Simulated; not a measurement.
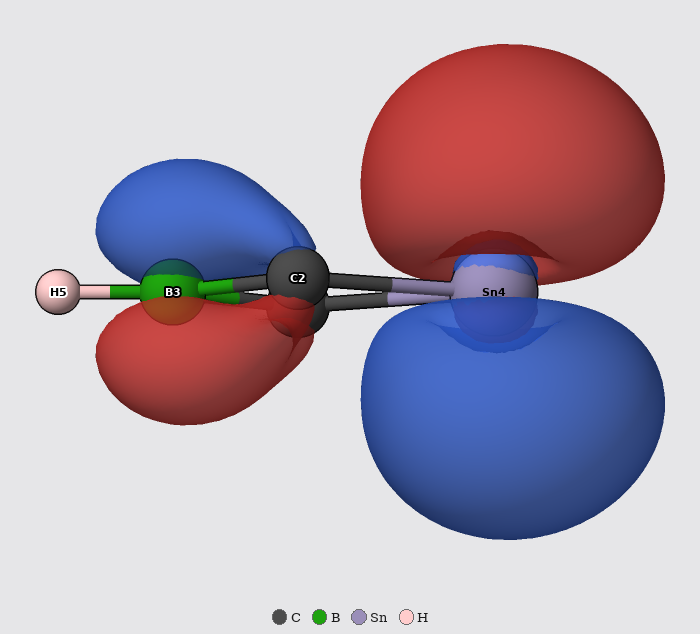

Figure. C2HBSn. The LUMO at ±0.08 Å⁻³ᐟ² (red and blue are the two phases), seen from one side.

Geometry: B3LYP-D3(BJ)/def2-SVP; core potentials replace the inner electrons of Sn.

Level of theory: isolated molecule in a Gaussian basis; Kohn-Sham density functional theory, functional PBE0.

Input

```
basis:
  gaussian: {orbitals: def2-TZVPD}
crystal:
  periodic: [false, false, false]
  atoms:
    - symbol: C
      position_ang: [0.759202, 0.546514, -0.732753]
    - symbol: C
      position_ang: [0.052026, -0.269093, 0.203423]
    - symbol: B
      position_ang: [1.027046, -0.915017, -0.713300]
    - symbol: Sn
      position_ang: [-0.566202, 1.786565, 0.436809]
    - symbol: H
      position_ang: [1.595938, -1.879819, -1.123978]
output: {forces: true, orbitals: {seedname: orbitals}}
hamiltonian: {xc: pbe0}
```

Launched as:

```sh
dft run input.yaml --threads 1 --pin off --max-ram 2610MiB --events-out events.jsonl --progress --plain --runs-dir runs
```

### Describe this orbital and give its energy.

Its weight (Hirshfeld) is mainly on Sn4 (about 80 %) and B3 (about 10 %); it changes sign across the molecular plane (π type). Its energy is −3.06 eV.

Timing: the run behind this (5 atoms in its input) needed 7.2 s on one thread of Arm Neoverse V2. The host was shared, and the program was a development build.
